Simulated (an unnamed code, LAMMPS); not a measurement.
The Lowdin charge (valence less population) computed for liquid methanol at 298 K.

Level of theory: Kohn-Sham DFT, PBE+D3(BJ), PAW (set soft_2), plane waves, in the unnamed code. Settings: cutoff 420 eV, 1×1×1 k-mesh, Fermi-Dirac occupations, smearing width 0.05 eV, threads 4, outputs asked (dos, eigenvalues, forces, populations, stress), repeats 1×1×1. One k-point samples the zone, so gaps and level spacings can miss the band edges.

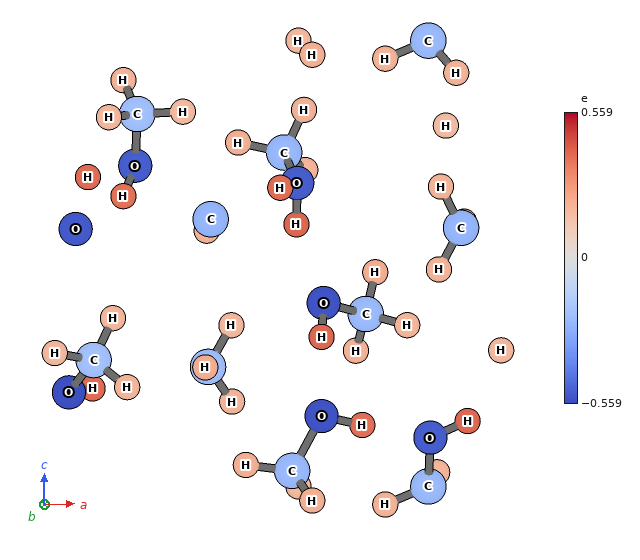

Atoms coloured by Lowdin charge (valence less population). Drawn is a slice 4 Å thick, seen along the normal of the ac plane. Bonds to atoms that aren't drawn are left out.

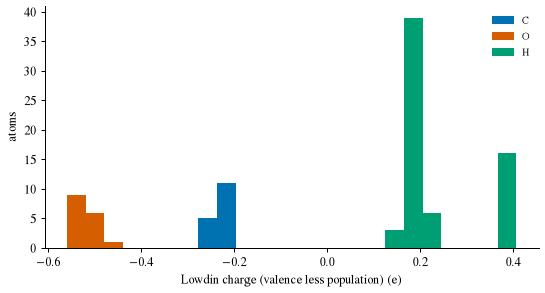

Lowdin charge (valence less population) as a stacked histogram.

Question: What are the main numbers here, and why do they look so?

Of the Lowdin charge (valence less population) by atom, the largest in size is -0.559 e, on O92; means by element: C -0.230, O -0.523, H 0.239. Electrons move towards the most electronegative element, O, which turns negative.

Wall times in the study that this comes from, which may hold more runs than are used here (H4CO, 96 atoms), on shared hosts:

| program | run | level | k-mesh | cutoff | hardware | runs | wall time |
| --- | --- | --- | --- | --- | --- | --- | --- |
| unnamed code | SCF and DOS | PBE+D3(BJ) | 1×1×1 | 420 eV | 4 threads of Intel Xeon 6975P-C (Granite Rapids) | 3 | 3.4 to 4.1 s each |
| unnamed code | relaxation of atoms | PBE+D3(BJ) | 1×1×1 | 420 eV | 4 threads of Intel Xeon 6975P-C (Granite Rapids) | 1 | 90 s |
| unnamed code | SCF (altered settings) | PBE+D3(BJ) | 1×1×1 | 420 eV | 4 threads of Intel Xeon 6975P-C (Granite Rapids) | 1 | 1.2 s |

[Hosts, paths, dates, database ids (printed as entryN), source tags and the programs' standing remarks are cut or masked in the printed files.]
